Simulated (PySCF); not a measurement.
# C$_{6}$H$_{12}$F$_{2}$OSi (SMILES CO[C@](C)(/C=C(/C)F)[SiH2]F): what the fields show

```xyz
22

C    -2.1632   -1.5899    0.0297
O    -1.6833   -0.4797    0.7465
C    -0.6417    0.2927    0.1399
C    -0.9737    0.7036   -1.2979
C     0.6582   -0.4527    0.2172
C     1.8425   -0.0217   -0.1865
C     3.1502   -0.7307   -0.1033
F     1.9606    1.2132   -0.7518
Si   -0.6800    1.7964    1.3389
F    -2.0741    2.5507    1.0631
H    -2.7879   -2.1498    0.7250
H    -1.3471   -2.2323   -0.3200
H    -2.7711   -1.2878   -0.8298
H    -1.9761    1.1245   -1.3350
H    -0.9171   -0.1486   -1.9748
H    -0.2695    1.4563   -1.6389
H     0.6164   -1.4211    0.6920
H     3.5576   -0.8822   -1.1028
H     3.0292   -1.6920    0.3850
H     3.8632   -0.1271    0.4575
H     0.3425    2.7845    1.0406
H    -0.7462    1.3133    2.7045
```

Geometry: GFN2-xTB.

Theory: PBE0/pcSseg-1, SCF density, gas phase, non-relativistic in PySCF.

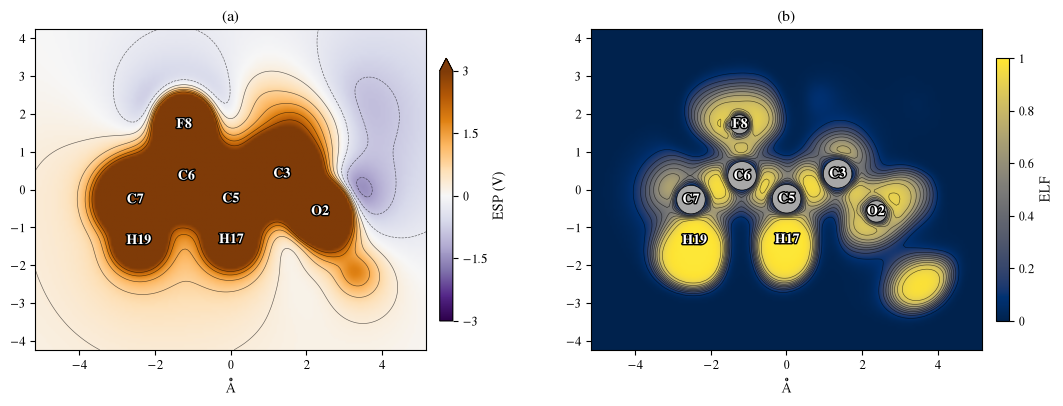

Figure 1. (a) electrostatic potential; (b) ELF on the plane of atoms C5, C6 and F8. Grey discs cover the atomic cores in the ELF map.

### Interpret the plot.

- The plane passes through O, C, F and H nuclei.
- C–C (1.32 Å): the ELF peaks at about 0.90 between the atoms: a short, multiple covalent bond.
- C–F (1.36 Å): the ELF peaks at about 0.85 between the atoms, as expected for a shared but strongly polarised pair.
- C–O (1.43 Å): the ELF peaks at about 0.85 between the atoms: a shared but strongly polarised pair.
- C–H (1.08 Å): the ELF climbs to about 1 towards the hydrogen, as it does in any bond to H: an ordinary covalent bond to hydrogen.
- C–C (1.49 Å): the ELF peaks at about 0.95 between the atoms; a shared electron pair.
- The ELF also peaks beside O2 and F8, away from the bonds: lone-pair regions.
- In this plane, outside the dense part of the molecule, the potential is most negative (−1.5 V) near O2.

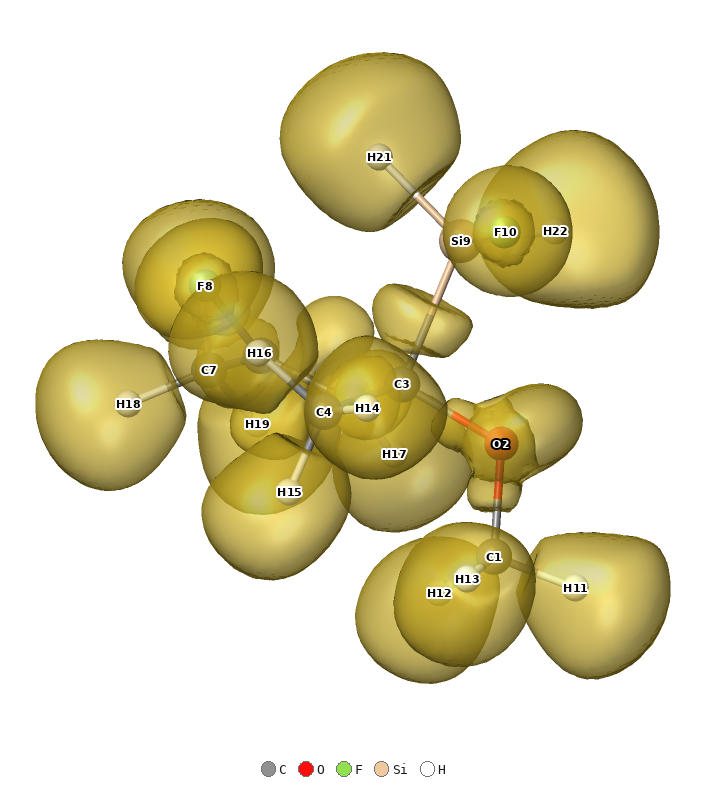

Figure 2. Isosurface of the electron localisation function at 0.75 (yellow), seen at an oblique angle. Only the valence region is drawn (cores and ρ < 0.01 e/Å³ removed).

### Describe the localisation domains.

The ELF exceeds this value in four regions between bonded C–C atoms (shared pairs), one region between bonded C–Si atoms (shared pairs), twelve regions around hydrogen nuclei, one region on F in which the atom's valence shell and bonds are merged, one region on O in which the atom's valence shell and bonds are merged and one region wrapped around F (its lone pairs, merged into a ring or cap).

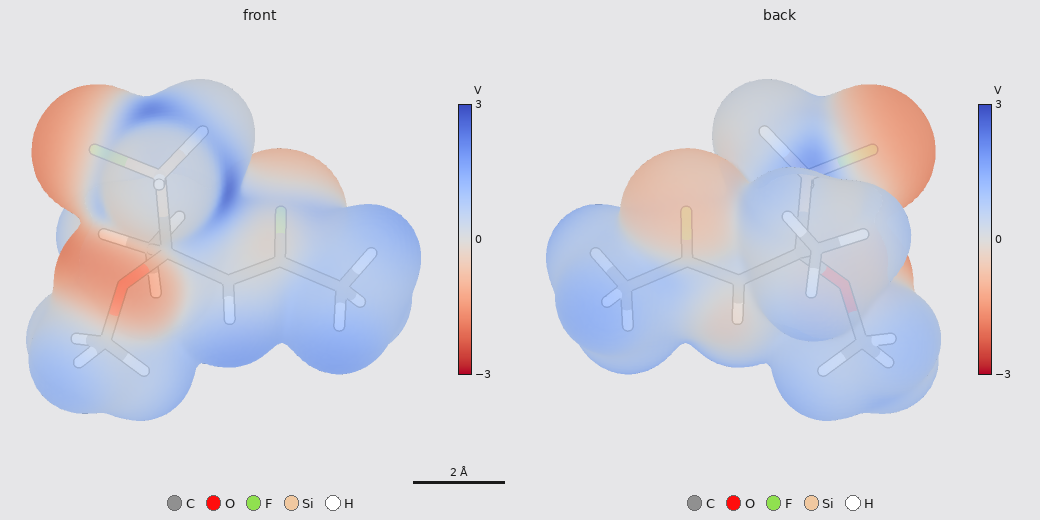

Figure 3. The molecular electrostatic potential painted on the density surface at 0.004 e/bohr³, seen from the front and from behind; red is negative and blue positive.

### Which sites attract a positive test charge, and which a negative one?

A positive charge is drawn to the negative regions and a negative charge to the positive ones. The most negative region (about −1.6 V) lies over O2, the most positive (about +2.0 V) over Si9. O2 is a likely acceptor of a hydrogen bond.

### What dipole moment does the calculation give?

Its dipole moment is 3.55 D.

Cost: the PBE0/pcSseg-1 NMR shielding run behind this (22 atoms in its input) took 3.1 min on one thread of Intel Xeon at 2.5 GHz, with a peak memory of 1.1 GiB. The host was shared, so the time is rough.
